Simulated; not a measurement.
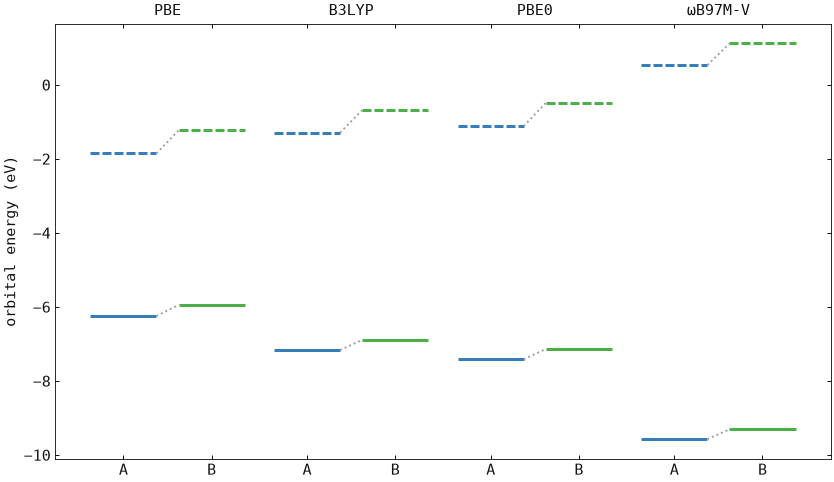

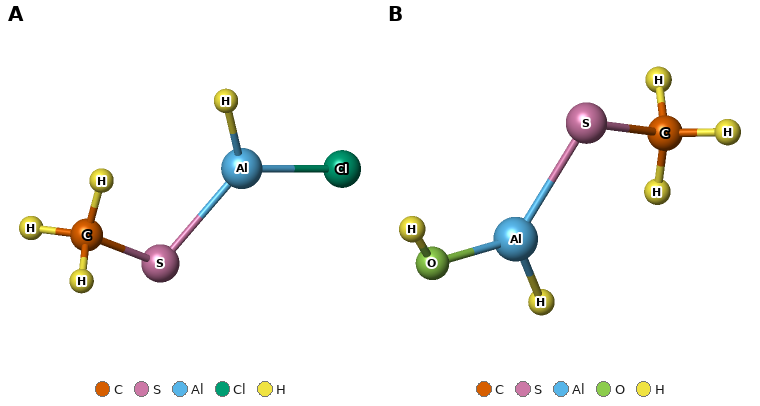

One change: A, CH₄AlClS (SMILES C[S][AlH][Cl]), becomes B, CH₅AlOS (SMILES C[S][AlH][OH]). Cl on Al is replaced by OH. HOMO (solid) and LUMO (dashed) computed in def2-TZVPP at PBE0-D4/def2-TZVP geometries, both minima by their frequencies, gas phase. Empty levels above zero depend strongly on the basis.

**What does the change do to HOMO and LUMO?**

PBE: the HOMO rises by 0.30 eV, the LUMO rises by 0.62 eV, and the separation goes from 4.39 to 4.72 eV. B3LYP: the HOMO rises by 0.27 eV, the LUMO rises by 0.61 eV, and the separation goes from 5.87 to 6.21 eV. PBE0: the HOMO rises by 0.28 eV, the LUMO rises by 0.63 eV, and the separation goes from 6.30 to 6.65 eV. ωB97M-V: the HOMO rises by 0.26 eV, the LUMO rises by 0.58 eV, and the separation goes from 10.11 to 10.43 eV.

**Do the functionals agree on the effect?**

They agree on the direction for both levels; the HOMO shift lies between 0.26 and 0.30 eV and the LUMO shift between 0.58 and 0.63 eV, while the separations themselves differ by up to 5.7 eV between functionals.

Note: one conformer of each flexible molecule.
